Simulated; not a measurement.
# CsBe2Se4: what a guessed cell relaxes into, part 3 of 3

Aim: relax a trial structure of CsBe2Se4 and see where it ends.

DFT PBE, scalar-relativistic, plane waves, PAW. The steps go on from the part before.

## (4) Another rough relaxation

The end of the coarse run is made exact in the group found at a tolerance of 0.06 Å and reduced to its primitive cell.

File input.yaml:

```yaml
crystal:
  lattice:
    - [5.6456196302, 0.0, 0.0]
    - [-2.8228098151, 4.8892500199, 0.0]
    - [0.0, 0.0, 8.3356277371]
  atoms:
    - { symbol: Cs, position: [0.0, 0.0, 0.0] }
    - { symbol: Be, position: [0.3333333333, 0.6666666667, 0.5] }
    - { symbol: Be, position: [0.6666666667, 0.3333333333, 0.5] }
    - { symbol: Se, position: [0.3333333333, 0.6666666667, 0.2584424451] }
    - { symbol: Se, position: [0.6666666667, 0.3333333333, 0.2584424451] }
    - { symbol: Se, position: [0.6666666667, 0.3333333333, 0.7415575549] }
    - { symbol: Se, position: [0.3333333333, 0.6666666667, 0.7415575549] }
basis:
  ecutwfc: 420
kpoints:
  mp_grid: { grid: [6, 6, 2] }
hamiltonian:
  xc: pbe
scf:
  occupations: { method: gaussian, width: 0.1 }
  lower_state_search: "off"
output:
  forces: true
  stress: true
  eigenvalues: true
relax:
  adjacent_minimum: "off"
  f_tol: 0.04
  max_steps: 70
  cell: { stress_tol: 0.4 }
```

Run with:

```
$ dft run input.yaml --threads 1 --pin off --max-ram 2048MiB --backend cpu --events-out ev --progress --plain --runs-dir out
```

What it wrote, shortened:

```text
[...]
relax step   2: F+E_penalty+E_count = -27734.08742132 eV  Δ(F+E_penalty+E_count) = -5.693e-9 eV  max|allowed force component| = 6.647e-3 eV/Å  Δτ_max = 0.0000 Å  P = -0.087 GPa  Ω = 230.087 Å³  stress off target by 1.85e-1 GPa  SCF on the basis re-selected at this cell (its energy is not [...]
SCF converged after 3 iterations
Free energy (F): -27734.087421 eV
[...]
E sigma→0 (E₀):  -27734.076214 eV
[...]
    - { symbol: Be, position: [0.3333333333333333, 0.6666666666666666, 0.5] }
    - { symbol: Be, position: [0.6666666666666666, 0.3333333333333333, 0.5] }
    - { symbol: Se, position: [0.3333333333333333, 0.6666666666666666, 0.25844244510000003] }
    - { symbol: Se, position: [0.6666666666666666, 0.3333333333333333, 0.25844244510000003] }
    - { symbol: Se, position: [0.6666666666666666, 0.3333333333333333, 0.7415575549000001] }
    - { symbol: Se, position: [0.3333333333333333, 0.6666666666666666, 0.7415575549000001] }
```

It took 24 s on 1 thread of Arm Neoverse V1, shared host; peak memory 0.51 GiB.

## (5) Final relaxation

The end of the coarse run is made exact in the group found at a tolerance of 0.06 Å and reduced to its primitive cell.

Changes to input.yaml since step 4:

```diff
@@ -16,3 +16,3 @@
 kpoints:
-  mp_grid: { grid: [6, 6, 2] }
+  mp_grid: { grid: [9, 9, 6] }
 hamiltonian:
@@ -21,3 +21,2 @@
   occupations: { method: gaussian, width: 0.1 }
-  lower_state_search: "off"
 output:
@@ -28,4 +27,4 @@
   adjacent_minimum: "off"
-  f_tol: 0.04
-  max_steps: 70
-  cell: { stress_tol: 0.4 }
+  f_tol: 0.01
+  max_steps: 80
+  cell: { stress_tol: 0.05 }
```

Run with:

```
$ dft run input.yaml --threads 1 --pin off --max-ram 2048MiB --backend cpu --events-out ev --progress --plain --runs-dir out
```

What it wrote:

```text
Warning: RAYON_NUM_THREADS=1 ignored (pool sized by the plan → 1); use --threads N
Engine: dft, aarch64-unknown-linux-gnu
Pseudopotentials: kind: paw
Pseudopotential: Cs, paw, valence charge 9, recommended cutoff 420 eV (normal), Cs.paw
Pseudopotential: Be, paw, valence charge 2, recommended cutoff 420 eV (normal), Be.paw
Pseudopotential: Se, paw, valence charge 16, recommended cutoff 420 eV (normal), Se.paw
Functional definition: PBE
  parameter kappa = 0.804
  parameter beta = 0.06672455060314922
  exchange = pbe_x(kappa = kappa, mu = beta*pi^2/3)
  correlation = pbe_c(beta = beta)
Crystal: 7 atoms, lattice volume = 230.087 Å³
Basis set: ecut = 420 eV, 4527 PW (Γ), exchange–correlation on 80×80×120 points (8 copies of the dense FFT grid, shifted against one another)
Bands: 47, of which v1, the nominal top of the filled ones, is band 39 counted from 1 (38 counted from 0)
Symmetry: 24 space group operations
Space group: P6/mmm (ITA 191), of the structure as read, at distance tolerance 6.1e-5 Å
k-points: 48 of 486
Non-local potential: Cs, projectors of the file, l = 0: 3, l = 1: 2, l = 2: 2, l = 3: 2
Non-local potential: Be, projectors of the file, l = 0: 2, l = 1: 2, l = 2: 1
Non-local potential: Se, projectors of the file, l = 0: 2, l = 1: 2, l = 2: 3, l = 3: 1
PAW form: soft (Blöchl's): semilocal exchange-correlation on the pseudo side does not see the compensation charge
PAW one-centre angular grid: Cs, 194 points (default); XC on 64 Gauss nodes
PAW one-centre angular grid: Be, 110 points (default); XC on 64 Gauss nodes
PAW one-centre angular grid: Se, 590 points (default); XC on 64 Gauss nodes
Initial density: superposition of atomic densities (neutral atoms: chi_scale 0, normalization atom), corrected by the library's trained network
Initial wavefunctions: pseudopotential atomic-orbital guess
Functional: x = pbe(κ = 0.804, μ = 0.2195149727645171), c = pbe(β = 0.06672455060314922)
SCF iter   1: F=—  HF=-27734.099499 eV  |F-HF|=—  |Δ(HF+E_count)|=         —  Δρ=2.06e-3  dr2=1.76e-2  ethr=1.77e-3  ⟨swp⟩=9.2  Hψ=9786  notcnv=0  defer=8
preconditioner: auto → LDOS  [metal: Δε(μ)=0.031 eV  Ē_g=9.172 eV  σ=0.100 eV  W_gap=0.17  n_scr=42 (ndim 8)  ℏωp=14.5 eV  f_vac=0.151  D(μ)=2.61/eV (n_scr^D=8)  β→1.0]
SCF iter   2: F=—  HF=-27734.096969 eV  |F-HF|=—  |Δ(HF+E_count)|=   2.53e-3  Δρ=9.91e-4  dr2=3.13e-3  ethr=2.28e-5  ⟨swp⟩=2.0  Hψ=3695  notcnv=0  defer=70
SCF iter   3: F=—  HF=-27734.096246 eV  |F-HF|=—  |Δ(HF+E_count)|=   7.23e-4  Δρ=2.73e-4  dr2=9.06e-4  ethr=4.07e-6  ⟨swp⟩=2.7  Hψ=4105  notcnv=0  defer=70
SCF iter   4: F=—  HF=-27734.096092 eV  |F-HF|=—  |Δ(HF+E_count)|=   1.54e-4  Δρ=8.81e-5  dr2=5.17e-5  ethr=1.18e-6  ⟨swp⟩=2.0  Hψ=2633  notcnv=0  defer=70
SCF iter   5: F=—  HF=-27734.096236 eV  |F-HF|=—  |Δ(HF+E_count)|=   1.44e-4  Δρ=2.64e-5  dr2=4.46e-6  ethr=6.71e-8  ⟨swp⟩=2.0  Hψ=2627  notcnv=0  defer=70
SCF iter   6: F=—  HF=-27734.096237 eV  |F-HF|=—  |Δ(HF+E_count)|=   3.67e-7  Δρ=1.02e-5  dr2=9.54e-7  ethr=5.79e-9  ⟨swp⟩=2.0  Hψ=3950  notcnv=0  defer=70
SCF iter   7: F=-27734.096237 eV  HF=-27734.096237 eV  |F-HF|=2.76e-9  |Δ(HF+E_count)|=   2.49e-8  Δρ=1.67e-6  dr2=1.32e-8  ethr=1.30e-10  ⟨swp⟩=8.8  Hψ=10393  notcnv=0
SCF 1 converged in 7 iterations: F = -27734.096237 eV  dr2 = 1.32e-8
relax step   1: F+E_penalty+E_count = -27734.09623669 eV  Δ(F+E_penalty+E_count) = +0.000e0 eV  max|allowed force component| = 2.021e-2 eV/Å  Δτ_max = 0.0000 Å  P = -0.111 GPa  Ω = 230.087 Å³  (7 SCF iters, dr2 threshold 1.00e-7 eV, accepted)
Crystal: 7 atoms, lattice volume = 228.058 Å³
Basis set: ecut = 420 eV, 4479 PW (Γ), exchange–correlation on 80×80×120 points (8 copies of the dense FFT grid, shifted against one another)
Initial density: handed on by an earlier stage of this run
Initial wavefunctions: those handed on with the density
iter 1 solved again at ethr=1.02e-6 eV; its pass at ethr=3.10e-3 eV (dr2=7.85e-4 eV) is discarded
SCF iter   1: F=—  HF=-27734.099027 eV  |F-HF|=—  |Δ(HF+E_count)|=         —  Δρ=5.06e-4  dr2=6.86e-4  ethr=1.02e-6  ⟨swp⟩=2.9  Hψ=10259  notcnv=0
preconditioner: auto → LDOS  [metal: Δε(μ)=0.032 eV  Ē_g=9.175 eV  σ=0.100 eV  W_gap=0.18  n_scr=42 (ndim 8)  ℏωp=14.5 eV  f_vac=0.146  D(μ)=2.56/eV (n_scr^D=8)  β→1.0]
SCF iter   2: F=—  HF=-27734.099180 eV  |F-HF|=—  |Δ(HF+E_count)|=   1.53e-4  Δρ=3.02e-4  dr2=9.82e-4  ethr=8.91e-7  ⟨swp⟩=2.0  Hψ=3749  notcnv=0
SCF iter   3: F=—  HF=-27734.098973 eV  |F-HF|=—  |Δ(HF+E_count)|=   2.07e-4  Δρ=6.45e-5  dr2=2.24e-5  ethr=8.91e-7  ⟨swp⟩=2.0  Hψ=2793  notcnv=0
SCF iter   4: F=—  HF=-27734.099126 eV  |F-HF|=—  |Δ(HF+E_count)|=   1.53e-4  Δρ=1.12e-5  dr2=3.39e-7  ethr=2.92e-8  ⟨swp⟩=2.0  Hψ=2890  notcnv=0
SCF iter   5: F=-27734.099127 eV  HF=-27734.099127 eV  |F-HF|=6.43e-9  |Δ(HF+E_count)|=   3.18e-7  Δρ=2.11e-6  dr2=1.20e-8  ethr=1.99e-10  ⟨swp⟩=6.3  Hψ=8815  notcnv=0
SCF 2 converged in 5 iterations: F = -27734.099127 eV  dr2 = 1.20e-8
relax step   2: F+E_penalty+E_count = -27734.09912668 eV  Δ(F+E_penalty+E_count) = -2.890e-3 eV  max|allowed force component| = 5.578e-3 eV/Å  Δτ_max = 0.0072 Å  P = +0.006 GPa  Ω = 228.058 Å³  energy of the carried Pulay correction = +7.298e-5 eV  (5 SCF iters, dr2 threshold 1.54e-7 eV, accepted)
Crystal: 7 atoms, lattice volume = 227.884 Å³
Basis set: ecut = 420 eV, 4493 PW (Γ), exchange–correlation on 80×80×120 points (8 copies of the dense FFT grid, shifted against one another)
iter 1 solved again at ethr=4.19e-8 eV; its pass at ethr=3.10e-3 eV (dr2=3.23e-5 eV) is discarded
SCF iter   1: F=—  HF=-27734.099063 eV  |F-HF|=—  |Δ(HF+E_count)|=         —  Δρ=1.43e-4  dr2=3.67e-5  ethr=4.19e-8  ⟨swp⟩=2.8  Hψ=9920  notcnv=0
preconditioner: auto → LDOS  [metal: Δε(μ)=0.032 eV  Ē_g=9.175 eV  σ=0.100 eV  W_gap=0.18  n_scr=42 (ndim 8)  ℏωp=14.6 eV  f_vac=0.148  D(μ)=2.55/eV (n_scr^D=8)  β→1.0]
SCF iter   2: F=—  HF=-27734.099213 eV  |F-HF|=—  |Δ(HF+E_count)|=   1.50e-4  Δρ=7.85e-5  dr2=5.64e-5  ethr=4.19e-8  ⟨swp⟩=2.0  Hψ=3749  notcnv=0
SCF iter   3: F=—  HF=-27734.099199 eV  |F-HF|=—  |Δ(HF+E_count)|=   1.36e-5  Δρ=1.42e-5  dr2=2.63e-6  ethr=4.19e-8  ⟨swp⟩=2.1  Hψ=3115  notcnv=0
SCF iter   4: F=—  HF=-27734.099214 eV  |F-HF|=—  |Δ(HF+E_count)|=   1.42e-5  Δρ=1.71e-6  dr2=1.50e-8  ethr=3.42e-9  ⟨swp⟩=2.0  Hψ=2761  notcnv=0
SCF iter   5: F=-27734.099214 eV  HF=-27734.099214 eV  |F-HF|=1.89e-10  |Δ(HF+E_count)|=   5.22e-9  Δρ=2.90e-7  dr2=2.61e-10  ethr=1.53e-11  ⟨swp⟩=5.4  Hψ=8171  notcnv=0
SCF 3 converged in 5 iterations: F = -27734.099214 eV  dr2 = 2.61e-10
relax step   3: F+E_penalty+E_count = -27734.09921372 eV  Δ(F+E_penalty+E_count) = -8.705e-5 eV  max|allowed force component| = 6.097e-4 eV/Å  Δτ_max = 0.0021 Å  P = +0.013 GPa  Ω = 227.884 Å³  energy of the carried Pulay correction = +7.928e-5 eV  (5 SCF iters, dr2 threshold 1.18e-8 eV, accepted)
Initial wavefunctions: pseudopotential atomic-orbital guess (no wavefunctions were taken with the density)
iter 1 solved again at ethr=7.60e-6 eV; its pass at ethr=3.10e-3 eV (dr2=5.85e-3 eV) is discarded
SCF iter   1: F=—  HF=-27734.098250 eV  |F-HF|=—  |Δ(HF+E_count)|=         —  Δρ=6.72e-5  dr2=2.33e-7  ethr=7.60e-6  ⟨swp⟩=2.1  Hψ=13360  notcnv=0
eigensolver tolerance schedule: the retry pair's looser diagonalisation over-reported the residual by 25148.42 of it (diagonalisation noise at an unbounded share of the residual, at the tolerance the schedule requests for it); recorded, not acted on — ethr = c·dr2/N_el stays at c = 1.0e-1
preconditioner: auto → LDOS  [metal: Δε(μ)=0.032 eV  Ē_g=9.176 eV  σ=0.100 eV  W_gap=0.18  n_scr=42 (ndim 8)  ℏωp=14.6 eV  f_vac=0.147  D(μ)=2.55/eV (n_scr^D=8)  β→1.0]
SCF iter   2: F=—  HF=-27734.099130 eV  |F-HF|=—  |Δ(HF+E_count)|=   8.81e-4  Δρ=2.96e-6  dr2=3.71e-8  ethr=3.02e-10  ⟨swp⟩=3.2  Hψ=5625  notcnv=0
SCF iter   3: F=—  HF=-27734.099130 eV  |F-HF|=—  |Δ(HF+E_count)|=   2.10e-7  Δρ=1.56e-6  dr2=1.13e-8  ethr=4.82e-11  ⟨swp⟩=2.0  Hψ=4127  notcnv=0
SCF iter   4: F=—  HF=-27734.099130 eV  |F-HF|=—  |Δ(HF+E_count)|=   2.02e-7  Δρ=3.43e-7  dr2=2.21e-10  ethr=1.47e-11  ⟨swp⟩=3.0  Hψ=4156  notcnv=0
SCF iter   5: F=-27734.099130 eV  HF=-27734.099130 eV  |F-HF|=5.06e-10  |Δ(HF+E_count)|=   1.06e-8  Δρ=1.08e-7  dr2=5.08e-11  ethr=1.00e-12  ⟨swp⟩=6.5  Hψ=9237  notcnv=0
SCF 4 converged in 5 iterations: F = -27734.099130 eV  dr2 = 5.08e-11
relax step   4: F+E_penalty+E_count = -27734.09913036 eV  Δ(F+E_penalty+E_count) = +8.337e-5 eV  max|allowed force component| = 6.266e-4 eV/Å  Δτ_max = 0.0000 Å  P = +0.013 GPa  Ω = 227.884 Å³  stress off target by 2.38e-2 GPa  SCF on the basis re-selected at this cell (its energy is not comparable with the rows above)  (5 SCF iters)
basis re-selected at this cell: Δ(F+E_penalty+E_count) = +8.337e-5 eV, ΔP = +0.000 GPa vs the last step (what re-selecting the basis moved, of the pressure what is left beyond the Pulay correction that the steps carried, after the strain that the cell walked since its last selection, with what the two solves' SCF thresholds leave and, on support functions, any second-order correction that the steps lacked; it is no measure of the basis error at this ecutwfc). This SCF's stress stands 2.38e-2 GPa from its target on what of the cell is left free (relax.cell.stress_tol is 5.00e-2 GPa) and its largest allowed force component is 6.27e-4 eV/Å (relax.f_tol is 1.00e-2 eV/Å): within both
SCF converged after 5 iterations
Free energy (F): -27734.099130 eV
Harris-Foulkes:  -27734.099130 eV  (|F-HF|=5.06e-10)
Internal energy: -27734.086370 eV  (E = F + TS)
E sigma→0 (E₀):  -27734.092750 eV
Entropy (-TS):   -0.012761 eV (-1.823 meV/atom)
Fermi energy:    3.888817 eV
--- Per-component energies (eV) ---
  E_band       = -1829.866441
  E_kinetic    = 647.493526
  E_local      = -12406.565981  (includes V_loc(G=0)·N_el)
  E_nonlocal   = -2341.629617
  E_hartree    = 5986.133927
  E_xc         = -625.257029
  E_vxc        = -553.184185  (∫ρ·V_xc dr)
  E_paw        = -12831.123178  (= ΣΔE_a)
  E_vpaw       = 851.754210  (= ΣTr[D̂ρ^β])
  E_aug_tail   = -0.002414  (compensation charges beyond the density's cutoff)
  E_ewald      = -6163.135604
  E_smearing   = -0.012761  (= −TS)
  E_closure    = 0.000000  (closes the sum)
  Σ components = -27734.099130   (vs F -27734.099130, Δ=0.00e0)
--- Forces (eV/Å), atoms counted from 1 ---
  atom   1  Cs     0.00000000    -0.00000000     0.00000000
  atom   2  Be    -0.00000000    -0.00000000     0.00000000
  atom   3  Be    -0.00000000     0.00000000     0.00000000
  atom   4  Se     0.00000000    -0.00000000    -0.00062664
  atom   5  Se     0.00000000     0.00000000    -0.00062664
  atom   6  Se     0.00000000     0.00000000     0.00062664
  atom   7  Se     0.00000000    -0.00000000     0.00062664
  max |Σ_I F_I| component: 1.62e-17 eV/Å
--- Stress (GPa, compression-positive) ---
        0.007872       0.000000       0.000000
        0.000000       0.007872       0.000000
        0.000000       0.000000       0.023785
  P = ⅓ Tr σ = 0.0132 GPa (0.132 kbar)
--- Band table (eV; the first three rows and the last of 48) ---
  k-point 0: bands = ["-43.3372", "-43.3372", "-43.3372", "-43.3372", "-43.3353", "-43.3353", "-43.3353", "-43.3353", "-43.2938", "-43.2938", "-43.2937", "-43.2937", "-43.2930", "-43.2930", "-43.2929", "-43.2929", "-43.2904", "-43.2898", "-43.2885", "-43.2879", "-17.4074", "-9.1491", "-9.0384", "-7.7408", "-7.6984", "-4.2471", "-4.2471", "-4.1827", "-0.8008", "0.7030", "0.7030", "0.7944", "1.1403", "1.3625", "1.3625", "1.8662", "3.2594", "3.2594", "3.6310", "3.6310", "5.9643", "6.3240", "6.3240", "8.0406", "9.0915", "9.0915", "9.9801"]
  k-point 1: bands = ["-43.3372", "-43.3372", "-43.3372", "-43.3372", "-43.3353", "-43.3353", "-43.3353", "-43.3353", "-43.2938", "-43.2938", "-43.2937", "-43.2937", "-43.2930", "-43.2930", "-43.2929", "-43.2929", "-43.2904", "-43.2898", "-43.2885", "-43.2879", "-17.4074", "-9.1461", "-9.0417", "-7.7387", "-7.7007", "-4.2470", "-4.2470", "-4.1848", "-0.7316", "0.6706", "0.7209", "0.7209", "1.1815", "1.3340", "1.3340", "1.8118", "3.2150", "3.2150", "3.6867", "3.6867", "6.1956", "6.4133", "6.4133", "8.0824", "8.9911", "8.9911", "9.6749"]
  k-point 2: bands = ["-43.3372", "-43.3372", "-43.3372", "-43.3372", "-43.3353", "-43.3353", "-43.3353", "-43.3353", "-43.2938", "-43.2938", "-43.2937", "-43.2937", "-43.2930", "-43.2930", "-43.2929", "-43.2929", "-43.2904", "-43.2898", "-43.2885", "-43.2879", "-17.4074", "-9.1393", "-9.0491", "-7.7334", "-7.7061", "-4.2469", "-4.2469", "-4.1889", "-0.5505", "0.3882", "0.7621", "0.7621", "1.2720", "1.2720", "1.2958", "1.6715", "3.1486", "3.1486", "3.7763", "3.7763", "6.6201", "6.6201", "6.7865", "8.1553", "8.8227", "8.8227", "9.0136"]
  k-point 47: bands = ["-43.3380", "-43.3380", "-43.3363", "-43.3363", "-43.3363", "-43.3363", "-43.3344", "-43.3344", "-43.2938", "-43.2938", "-43.2934", "-43.2934", "-43.2933", "-43.2933", "-43.2929", "-43.2928", "-43.2894", "-43.2894", "-43.2888", "-43.2888", "-17.4021", "-8.4880", "-8.4880", "-8.4757", "-8.4757", "-4.2858", "-4.2858", "-4.2580", "0.2786", "0.3105", "0.3105", "0.6706", "0.9053", "0.9053", "2.0862", "2.0862", "2.6911", "2.6911", "4.4890", "4.8951", "5.9781", "7.6116", "7.6116", "8.8428", "9.0844", "9.1566", "9.3772"]
--- Relaxed structure (3 steps of the walk, 3 accepted, 1 SCFs on fresh bases) ---
  F+E_penalty+E_count = -27734.09913036 eV   max|allowed force component| = 6.266e-4 eV/Å   (the final SCF, on the basis selected at the relaxed cell)
  cell:  # Å, volume = 227.8841 Å³
    - [5.6038816326068455, 2.365883994070369e-34, 0.0]
    - [-2.8019408163034227, 4.853103853638542, 0.0]
    - [0.0, 0.0, 8.37925520694276]
  atoms:
    - { symbol: Cs, position: [-2.2801388922597766e-35, -1.1489074292152591e-35, -2.9729931235085955e-20] }
    - { symbol: Be, position: [0.3333333333333333, 0.6666666666666666, 0.5] }
    - { symbol: Be, position: [0.6666666666666666, 0.3333333333333333, 0.5] }
    - { symbol: Se, position: [0.3333333333333333, 0.6666666666666666, 0.25955810127964507] }
    - { symbol: Se, position: [0.6666666666666666, 0.3333333333333333, 0.25955810127964507] }
    - { symbol: Se, position: [0.6666666666666666, 0.3333333333333333, 0.740441898720355] }
    - { symbol: Se, position: [0.3333333333333333, 0.6666666666666666, 0.740441898720355] }
```

Wall time 2.5 min (1 thread of Arm Neoverse V1, shared host); peak memory 0.69 GiB.

The steps of the relaxation:

| step | energy from step 1 (eV/cell) | largest force component (eV/Å) | pressure (GPa) | volume (Å³) |
| --- | --- | --- | --- | --- |
| 1 | 0.0000 | 0.0202 | -0.11 | 230.09 |
| 2 | -0.0029 | 0.0056 | 0.01 | 228.06 |
| 3 | -0.0030 | 0.0006 | 0.01 | 227.88 |
| 4 | -0.0029 | 0.0006 | 0.01 | 227.88 |

Step 1 is the start. Step 4 repeats the geometry before it on a plane-wave basis chosen anew for that cell, so its energy need not be comparable with the rows above.

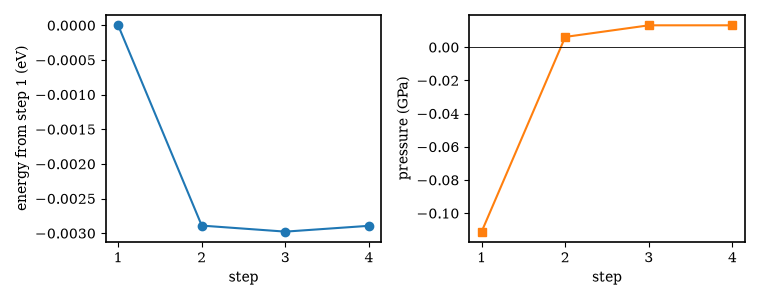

Energy and pressure along the relaxation.

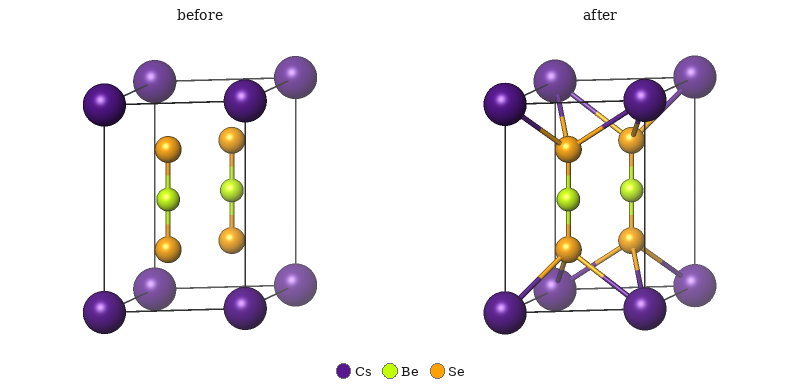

The structure before (left) and after (right) the relaxation, drawn at the same scale. The change is too small to see at this scale.

|  | before | after | change |
| --- | --- | --- | --- |
| a (Å) | 5.646 | 5.604 | -0.7 % |
| b (Å) | 5.646 | 5.604 | -0.7 % |
| c (Å) | 8.336 | 8.379 | +0.5 % |
| volume (Å³/atom) | 32.87 | 32.55 | -1.0 % |
| shortest distance (Å) | 2.014 | 2.015 | +0.1 % |
| space group (0.01 Å) | P6/mmm | P6/mmm | same |

The run keeps the 24 symmetry operations of the start, so it could not have lowered the symmetry.

## (6) Changing settings: ecutwfc 250 eV

File input.yaml:

```yaml
crystal:
  lattice:
    - [5.6038816326, 0.0, 0.0]
    - [-2.8019408163, 4.8531038536, 0.0]
    - [0.0, 0.0, 8.3792552069]
  atoms:
    - { symbol: Cs, position: [0.0, 0.0, 0.0] }
    - { symbol: Be, position: [0.3333333333, 0.6666666667, 0.5] }
    - { symbol: Be, position: [0.6666666667, 0.3333333333, 0.5] }
    - { symbol: Se, position: [0.3333333333, 0.6666666667, 0.2595581013] }
    - { symbol: Se, position: [0.6666666667, 0.3333333333, 0.2595581013] }
    - { symbol: Se, position: [0.6666666667, 0.3333333333, 0.7404418987] }
    - { symbol: Se, position: [0.3333333333, 0.6666666667, 0.7404418987] }
basis:
  ecutwfc: "250 eV"
kpoints:
  mp_grid: { grid: [9, 9, 6] }
hamiltonian:
  xc: pbe
scf:
  occupations: { method: gaussian, width: 0.1 }
output:
  forces: true
  eigenvalues: true
  stress: true
```

Run with:

```
$ dft run input.yaml --threads 1 --pin off --max-ram 2048MiB --backend cpu --events-out ev --progress --plain --runs-dir out
```

What it wrote, shortened:

```text
Warning: basis.ecutwfc = 250 eV is below the records' recommended 420 eV, and the density's cutoff is lower with it unless basis.ecutrho_ratio is high enough to keep the records' density cutoff: compare with a run at a higher cutoff
Warning: RAYON_NUM_THREADS=1 ignored (pool sized by the plan → 1); use --threads N
[...]
Pseudopotentials: kind: paw
Pseudopotential: Cs, paw, valence charge 9, recommended cutoff 420 eV (normal), Cs.paw
Pseudopotential: Be, paw, valence charge 2, recommended cutoff 420 eV (normal), Be.paw
[...]
  atom   1  Cs    -0.00000000    -0.00000000     0.00000000
  atom   2  Be    -0.00000000    -0.00000000    -0.00000000
  atom   3  Be     0.00000000     0.00000000     0.00000000
  atom   4  Se     0.00000000     0.00000000    -0.01112688
  atom   5  Se     0.00000000     0.00000000    -0.01112688
  atom   6  Se     0.00000000     0.00000000     0.01112688
  atom   7  Se     0.00000000     0.00000000     0.01112688
[...]
--- Stress (GPa, compression-positive) ---
        0.025123      -0.000000       0.000000
        0.000000       0.025123      -0.000000
        0.000000      -0.000000       0.128663
  P = ⅓ Tr σ = 0.0596 GPa (0.596 kbar)
--- Band table (eV; the first three rows and the last of 48) ---
[...]
```

Run time: 20 s. Hardware: 1 thread of Arm Neoverse V1, shared host; peak memory 0.47 GiB.

```
    run     ending    energy change  pressure (GPa)  gap (eV)  force (eV/Å)  cycles     time
 step 5  converged                0             0.0      0.00          0.00       -  2.5 min
variant  converged  +238.2 meV/atom             0.1      0.00          0.01       7     20 s
```

Changing the cutoff moves the energy by +238.2 meV/atom. The lower cutoff gives the higher energy: the smaller basis describes the state less well. The log warns that the cutoff is under what these potentials recommend, so the shift is basis error. These settings are too coarse to quote as the system's properties.

## (7) What came out

The summary covers parts 1 to 3. Changes of volume or cell count from the first structure of part 1.

| quantity | value |
| --- | --- |
| symmetry at the end (tolerance 0.05 Å) | space group P6/mmm (No. 191) |
| conventional cell | a = 5.604 Å, b = 5.604 Å, c = 8.379 Å, α = 90.00°, β = 90.00°, γ = 120.00° |
| volume | 32.55 Å³/atom |
| energy over the elements | -0.21 eV/atom |
| gap on the mesh | none (metal) |

The space group P6/mmm (No. 191) is kept, and the volume per atom grows by 12.2 % from the first guess. A negative formation energy is needed for stability but isn't enough; other structures and compounds were not set against it here. No finished test with a distortion of lower symmetry is shown, so the end may be a saddle point. The final runs have no spin polarisation, so no magnetic state was tried and one may lie lower.
